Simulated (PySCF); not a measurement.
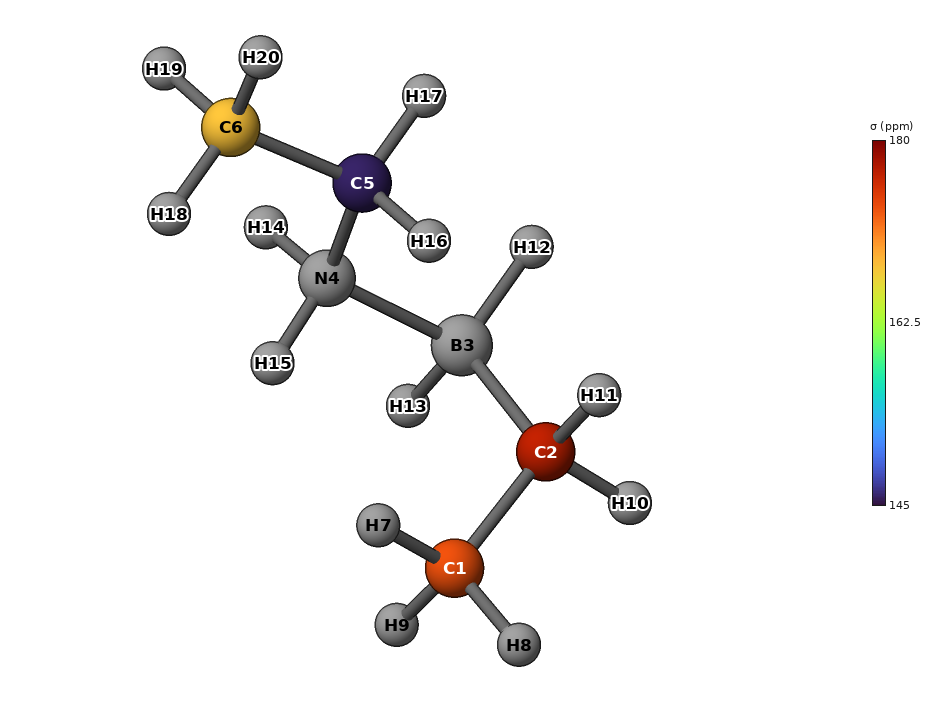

Atoms are coloured by their isotropic NMR shieldings (C only, the others grey). Computed geometry: GFN2-xTB optimisation. No frequency run is at hand to confirm it as a minimum. Method: GIAO PBE0/pcSseg-1 NMR shielding, non-relativistic, gas phase (PySCF 2.14.0).

List the isotropic NMR shieldings of the C atoms.

| atom | σ (ppm) |
| --- | --- |
| C1 | 173.5 |
| C2 | 176.7 |
| C5 | 145.9 |
| C6 | 167.8 |

The geometry is semi-empirical. Around B such bond lengths and angles can be off by a tenth of an ångström or more and by several degrees, and values that hang on the shape move with them.

Run time: the PBE0/pcSseg-1 NMR shielding run behind this (20 atoms in its input) took 46 s (wall time) on one thread of Arm Neoverse N1, with a peak memory of 0.77 GiB. The host was shared, so the time is rough.
